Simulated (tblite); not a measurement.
## Geometry relaxation of C7H14GeO (part 1 of 2)

System: C7H14GeO, SMILES CC[C@@H]1C=C[C@H](OC)[GeH2]1.
Method: GFN2-xTB geometry optimisation, gas phase (tblite 0.8.0).

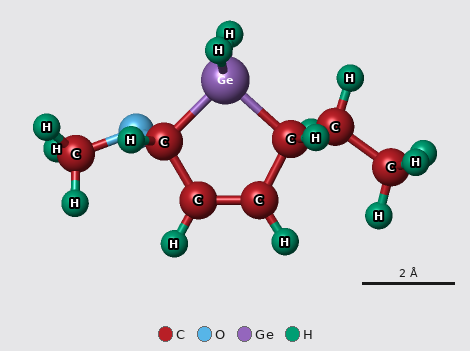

Figure 1. The starting structure (ball-and-stick view, seen at a tilt). Sticks mark near contacts.

**Input file**
```
{"job": {"xc": "GFN2-xTB", "basis": "xTB", "kind": "relax"}, "charge": 0, "multiplicity": 1}
C     -3.343900     0.143400    -0.567300
C     -2.165200    -0.398100     0.206600
C     -1.074300     0.661500     0.463800
C     -0.353500     1.036800    -0.810600
C      0.960600     0.777000    -0.882300
C      1.661300     0.141900     0.271500
O      2.129800    -1.143800    -0.077900
C      3.465400    -1.072300    -0.534200
Ge     0.302700    -0.032300     1.621300
H     -3.050900     0.440300    -1.587200
H     -3.790600     1.022800    -0.045500
H     -4.137200    -0.641900    -0.647000
H     -1.731700    -1.266800    -0.321500
H     -2.529100    -0.771600     1.194100
H     -1.526400     1.583100     0.925000
H     -0.876600     1.502300    -1.616500
H      1.510400     1.040600    -1.787200
H      2.457900     0.813300     0.671300
H      4.148000    -0.774200     0.287400
H      3.771600    -2.083300    -0.878800
H      3.551700    -0.373700    -1.396300
H      0.558400     0.925200     2.816200
H      0.056800    -1.503000     2.015600
```

The first line tells a small driver script what to run in tblite; the rest is the geometry in Å.

Run as:
```bash
OMP_NUM_THREADS=1 python <driver script> task.json out
```

**Log**
```
step      E/eV     max force
  0    -763.37475    1.828
  1    -763.52956    1.185
  2    -763.57835    0.815
  3    -763.60136    0.374
  4    -763.62304    0.282
  5    -763.64243    0.364
  6    -763.66172    0.367
  7    -763.67493    0.223
  8    -763.68394    0.182
  9    -763.68988    0.149
 10    -763.69413    0.139
 11    -763.69746    0.120
 12    -763.70064    0.147
 13    -763.70350    0.135
 14    -763.70565    0.099
 15    -763.70713    0.086
 16    -763.70824    0.081
 17    -763.70917    0.066
 18    -763.71001    0.058
 19    -763.71094    0.073
 20    -763.71218    0.107
 21    -763.71380    0.125
 22    -763.71545    0.114
 23    -763.71673    0.086
 24    -763.71763    0.066
 25    -763.71835    0.057
 26    -763.71909    0.061
 27    -763.71988    0.064
 28    -763.72070    0.077
 29    -763.72166    0.090
 30    -763.72301    0.098
 31    -763.72491    0.109
 32    -763.72708    0.109
 33    -763.72904    0.096
 34    -763.73063    0.094
 35    -763.73204    0.090
 36    -763.73336    0.076
 37    -763.73435    0.074
 38    -763.73497    0.075
 39    -763.73547    0.078
 40    -763.73611    0.071
 41    -763.73746    0.067
 42    -763.73823    0.065
 43    -763.73907    0.050
 44    -763.73981    0.052
 45    -763.74073    0.058
 46    -763.74169    0.083
 47    -763.74265    0.077
 48    -763.74359    0.073
 49    -763.74459    0.069
 50    -763.74565    0.074
 51    -763.74648    0.092
 52    -763.74668    0.146
 53    -763.74786    0.054
 54    -763.74841    0.052
 55    -763.74940    0.052
 56    -763.74987    0.059
 57    -763.75043    0.059
 58    -763.75087    0.060
 59    -763.75131    0.058
 60    -763.75172    0.053
 61    -763.75213    0.043
 62    -763.75250    0.035
 63    -763.75250    0.035
 64    -763.75267    0.034
 65    -763.75313    0.029
 66    -763.75322    0.037
 67    -763.75344    0.029
 68    -763.75356    0.033
 69    -763.75371    0.035
 70    -763.75386    0.032
 71    -763.75401    0.023
 72    -763.75415    0.030
 73    -763.75430    0.034
 74    -763.75448    0.031
 75    -763.75465    0.029
 76    -763.75479    0.028
 77    -763.75493    0.024
 78    -763.75506    0.029
 79    -763.75521    0.024
 80    -763.75534    0.029
 81    -763.75546    0.026
 82    -763.75559    0.023
 83    -763.75573    0.026
 84    -763.75584    0.023
 85    -763.75593    0.020
 86    -763.75602    0.019
 87    -763.75611    0.025
 88    -763.75622    0.026
 89    -763.75632    0.023
 90    -763.75640    0.018
 91    -763.75647    0.024
 92    -763.75655    0.031
 93    -763.75662    0.025
 94    -763.75667    0.015
 95    -763.75672    0.015
 96    -763.75676    0.024
 97    -763.75682    0.030
 98    -763.75687    0.025
 99    -763.75693    0.017
100    -763.75699    0.019
101    -763.75706    0.023
102    -763.75714    0.029
103    -763.75724    0.027
104    -763.75734    0.026
105    -763.75745    0.023
106    -763.75759    0.032
107    -763.75776    0.033
108    -763.75796    0.035
109    -763.75816    0.029
110    -763.75833    0.022
111    -763.75849    0.025
112    -763.75867    0.027
113    -763.75890    0.032
114    -763.75917    0.039
115    -763.75947    0.057
116    -763.75980    0.062
117    -763.76016    0.051
118    -763.76050    0.032
119    -763.76077    0.033
120    -763.76096    0.030
121    -763.76112    0.028
122    -763.76130    0.028
123    -763.76152    0.032
124    -763.76177    0.042
125    -763.76201    0.039
126    -763.76221    0.043
127    -763.76240    0.028
128    -763.76258    0.026
129    -763.76271    0.038
130    -763.76292    0.042
131    -763.76316    0.035
132    -763.76345    0.037
133    -763.76378    0.039
134    -763.76413    0.046
135    -763.76456    0.055
136    -763.76505    0.050
137    -763.76549    0.067
138    -763.76591    0.050
139    -763.76628    0.052
140    -763.76680    0.053
141    -763.76716    0.049
142    -763.76758    0.037
143    -763.76780    0.035
144    -763.76800    0.039
145    -763.76823    0.049
146    -763.76854    0.047
147    -763.76896    0.043
148    -763.76924    0.042
149    -763.76965    0.042
150    -763.77014    0.046
151    -763.77076    0.051
152    -763.77139    0.059
153    -763.77207    0.058
154    -763.77278    0.064
155    -763.77274    0.107
156    -763.77400    0.058
157    -763.77449    0.039
158    -763.77512    0.037
159    -763.77555    0.047
160    -763.77625    0.053
161    -763.77702    0.066
162    -763.77759    0.056
163    -763.77826    0.055
164    -763.77884    0.051
165    -763.77977    0.043
166    -763.78019    0.055
167    -763.78093    0.055
168    -763.78157    0.053
169    -763.78247    0.063
170    -763.78327    0.057
171    -763.78383    0.080
172    -763.78423    0.058
173    -763.78467    0.041
174    -763.78511    0.028
175    -763.78536    0.033
176    -763.78560    0.030
177    -763.78577    0.036
178    -763.78591    0.035
179    -763.78607    0.031
180    -763.78626    0.027
181    -763.78646    0.023
182    -763.78662    0.026
183    -763.78674    0.028
184    -763.78685    0.027
185    -763.78699    0.023
186    -763.78712    0.023
187    -763.78725    0.027
188    -763.78736    0.026
189    -763.78747    0.025
190    -763.78756    0.018
191    -763.78764    0.019
192    -763.78772    0.019
193    -763.78780    0.017
194    -763.78788    0.018
195    -763.78796    0.016
196    -763.78803    0.015
197    -763.78809    0.018
198    -763.78815    0.021
199    -763.78820    0.016
200    -763.78825    0.014
201    -763.78829    0.014
202    -763.78833    0.012
203    -763.78837    0.012
204    -763.78840    0.011
205    -763.78843    0.011
206    -763.78845    0.014
207    -763.78848    0.010
208    -763.78849    0.008
209    -763.78850    0.006
210    -763.78851    0.007
211    -763.78851    0.005
212    -763.78852    0.004
213    -763.78852    0.004
```

**Trajectory as extended XYZ (Å, eV, eV/Å), 12 frames, from step=0 to step=213**
```
23
Properties=species:S:1:pos:R:3:forces:R:3 step=0 energy=-763.37475
C    -3.3439    0.1434   -0.5673   -1.0040   0.0570  -0.2440
C    -2.1652   -0.3981    0.2066   -0.0520  -0.1470   0.5580
C    -1.0743    0.6615    0.4638   -1.1640   0.7010  -0.4450
C    -0.3535    1.0368   -0.8106    1.2270  -0.4690   0.8110
C     0.9606    0.7770   -0.8823   -0.9600   0.8330  -0.5670
C     1.6613    0.1419    0.2715    0.5440   0.5060  -0.1690
O     2.1298   -1.1438   -0.0779    1.0950   0.0850   0.0030
C     3.4654   -1.0723   -0.5342    0.1890  -0.5850  -0.4380
Ge    0.3027   -0.0323    1.6213   -0.2240  -0.6590   1.6900
H    -3.0509    0.4403   -1.5872   -0.1860  -0.0880   0.4590
H    -3.7906    1.0228   -0.0455    0.3510  -0.6220  -0.4310
H    -4.1372   -0.6419   -0.6470    0.5850   0.6590  -0.0100
H    -1.7317   -1.2668   -0.3215   -0.0410   0.3930   0.1690
H    -2.5291   -0.7716    1.1941    0.2240   0.2180  -0.5120
H    -1.5264    1.5831    0.9250    0.0500  -0.6850  -0.5510
H    -0.8766    1.5023   -1.6165   -0.2700   0.0930  -0.2340
H     1.5104    1.0406   -1.7872    0.0020  -0.2120   0.2820
H     2.4579    0.8133    0.6713    0.0420  -0.4480  -0.5390
H     4.1480   -0.7742    0.2874   -0.2610   0.0490  -0.3620
H     3.7716   -2.0833   -0.8788   -0.2890   0.5100   0.2020
H     3.5517   -0.3737   -1.3963    0.0670  -0.2820   0.5060
H     0.5584    0.9252    2.8162   -0.0850  -0.5260  -0.2360
H     0.0568   -1.5030    2.0156    0.1590   0.6190   0.0600
23
Properties=species:S:1:pos:R:3:forces:R:3 step=19 energy=-763.71094
C    -3.3890    0.1479   -0.5979    0.0190  -0.0070   0.0080
C    -2.2054   -0.3864    0.2006    0.0230   0.0210  -0.0010
C    -1.1227    0.6678    0.4688   -0.0020  -0.0050   0.0540
C    -0.3502    1.0265   -0.7681   -0.0380  -0.0250   0.0250
C     0.9526    0.8106   -0.8598   -0.0180  -0.0360  -0.0280
C     1.7055    0.1892    0.2841   -0.0010   0.0480   0.0230
O     2.2114   -1.1042   -0.0334    0.0100   0.0390   0.0220
C     3.5105   -1.0969   -0.5639    0.0140   0.0020  -0.0110
Ge    0.3051   -0.0157    1.6922   -0.0160  -0.0190  -0.0260
H    -3.0884    0.4473   -1.5994    0.0060  -0.0040   0.0200
H    -3.8258    1.0100   -0.0958   -0.0020  -0.0200  -0.0190
H    -4.1531   -0.6221   -0.6879   -0.0010   0.0290  -0.0180
H    -1.7499   -1.2275   -0.3292   -0.0200   0.0090   0.0210
H    -2.5704   -0.7591    1.1644    0.0200   0.0230  -0.0490
H    -1.6057    1.5678    0.8622   -0.0070  -0.0050   0.0030
H    -0.9001    1.4638   -1.5908   -0.0050  -0.0130   0.0010
H     1.4969    1.0364   -1.7667    0.0350   0.0050   0.0140
H     2.5329    0.8450    0.5837    0.0400  -0.0040   0.0150
H     4.2372   -0.7781    0.1940    0.0300   0.0200   0.0140
H     3.7393   -2.1156   -0.8706   -0.0380  -0.0420   0.0220
H     3.6030   -0.4363   -1.4318   -0.0560   0.0140  -0.0440
H     0.5458    0.7940    2.9463   -0.0120   0.0140  -0.0400
H     0.1158   -1.4375    2.1198    0.0180  -0.0450  -0.0060
23
Properties=species:S:1:pos:R:3:forces:R:3 step=38 energy=-763.73497
C    -3.3586    0.1710   -0.6362    0.0040  -0.0040   0.0130
C    -2.2203   -0.3992    0.2024    0.0280  -0.0040   0.0110
C    -1.1155    0.6252    0.4824    0.0130   0.0020   0.0110
C    -0.3344    0.9712   -0.7532    0.0030   0.0330   0.0340
C     0.9785    0.8104   -0.8162    0.0130   0.0090  -0.0180
C     1.7351    0.2561    0.3603   -0.0070   0.0320  -0.0080
O     2.2553   -1.0509    0.1334   -0.0220   0.0170  -0.0440
C     3.4512   -1.0938   -0.6012   -0.0230   0.0080  -0.0010
Ge    0.3158   -0.0237    1.7238   -0.0320  -0.0150   0.0000
H    -3.0051    0.4924   -1.6129   -0.0120  -0.0200   0.0050
H    -3.8023    1.0279   -0.1322   -0.0140   0.0010  -0.0160
H    -4.1328   -0.5791   -0.7851    0.0120   0.0080   0.0040
H    -1.7808   -1.2623   -0.3024   -0.0050  -0.0100  -0.0120
H    -2.6236   -0.7454    1.1589    0.0020   0.0000  -0.0100
H    -1.5891    1.5345    0.8709    0.0340  -0.0140  -0.0180
H    -0.8861    1.3681   -1.5957    0.0260  -0.0190   0.0110
H     1.5303    1.0557   -1.7137    0.0180  -0.0170   0.0020
H     2.5519    0.9358    0.6373    0.0140  -0.0020   0.0080
H     4.2752   -0.6514   -0.0244   -0.0070   0.0030  -0.0500
H     3.6608   -2.1464   -0.7883    0.0240   0.0180   0.0240
H     3.3666   -0.5709   -1.5600   -0.0120  -0.0120   0.0130
H     0.4457    0.7781    2.9961    0.0070  -0.0080   0.0040
H     0.2776   -1.4764    2.0767   -0.0640  -0.0090   0.0390
23
Properties=species:S:1:pos:R:3:forces:R:3 step=58 energy=-763.75087
C    -3.3267    0.1688   -0.6574   -0.0100  -0.0050  -0.0140
C    -2.2012   -0.4001    0.1979   -0.0230  -0.0050  -0.0020
C    -1.0975    0.6208    0.4867    0.0010  -0.0110  -0.0280
C    -0.2927    0.9551   -0.7355    0.0120   0.0390  -0.0040
C     1.0244    0.8257   -0.7575   -0.0010  -0.0270  -0.0020
C     1.7502    0.2588    0.4309    0.0060   0.0170   0.0020
O     2.2779   -1.0416    0.1919    0.0110   0.0230  -0.0010
C     3.3850   -1.0795   -0.6717   -0.0030  -0.0020  -0.0030
Ge    0.2956   -0.0351    1.7595    0.0190  -0.0020   0.0110
H    -2.9626    0.4689   -1.6364   -0.0020   0.0090  -0.0100
H    -3.7679    1.0372   -0.1713   -0.0010   0.0010  -0.0160
H    -4.1068   -0.5749   -0.8034   -0.0060  -0.0150   0.0120
H    -1.7605   -1.2697   -0.2959   -0.0040   0.0070   0.0010
H    -2.6193   -0.7365    1.1506   -0.0030  -0.0200   0.0180
H    -1.5691    1.5390    0.8556    0.0070  -0.0160  -0.0110
H    -0.8265    1.3157   -1.6043   -0.0030   0.0570   0.0180
H     1.6038    1.0848   -1.6337   -0.0130  -0.0250   0.0000
H     2.5608    0.9340    0.7391    0.0220  -0.0010   0.0030
H     4.2055   -0.4571   -0.2906   -0.0230   0.0060   0.0080
H     3.7092   -2.1181   -0.7112    0.0060  -0.0070   0.0070
H     3.1306   -0.7461   -1.6837   -0.0110  -0.0140   0.0080
H     0.4006    0.7587    3.0383    0.0120   0.0090   0.0020
H     0.1826   -1.4816    2.1229    0.0080  -0.0170   0.0010
```

The GFN2-xTB geometry optimisation behind this (23 atoms in its input) took 2.1 s on one thread of AMD EPYC 7B13. The host was shared, so the time is rough.
